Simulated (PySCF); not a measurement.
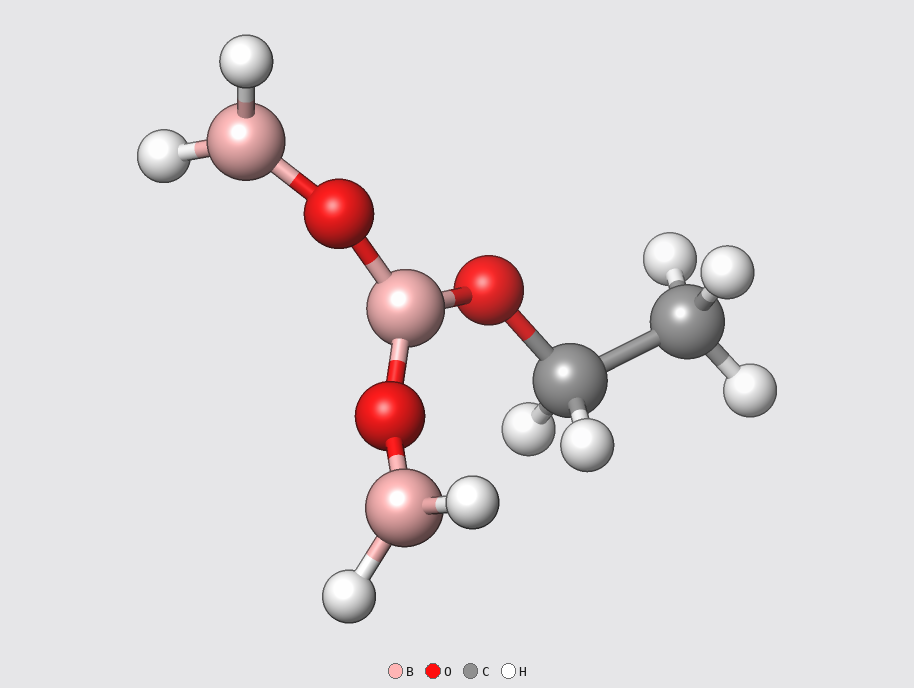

The geometry was computed by an optimisation with GFN2-xTB. No frequency run is at hand to confirm it as a minimum. Properties computed with CAM-B3LYP/def2-SVPD, gas phase (PySCF 2.14.0). Excitations: vertical, linear response.

Question: What is the dipole moment?

Answer: 1.87 D.

Question: Give the lowest vertical singlet excitation at this level.

Answer: 5.84 eV.

Question: What is the HOMO energy (Kohn–Sham orbital)?

Answer: −9.65 eV.

Question: What is the HOMO–LUMO gap?

Answer: 9.86 eV.

The geometry is semi-empirical. Around B such bond lengths and angles can be off by a tenth of an ångström or more and by several degrees, and values that hang on the shape move with them.

Time and hardware: the TDDFT CAM-B3LYP/def2-SVPD run behind this (17 atoms in its input) took 1.9 min of wall time on one thread of Arm Neoverse N1, with a peak memory of 1.1 GiB. The host was shared with other jobs, which can slow a run.
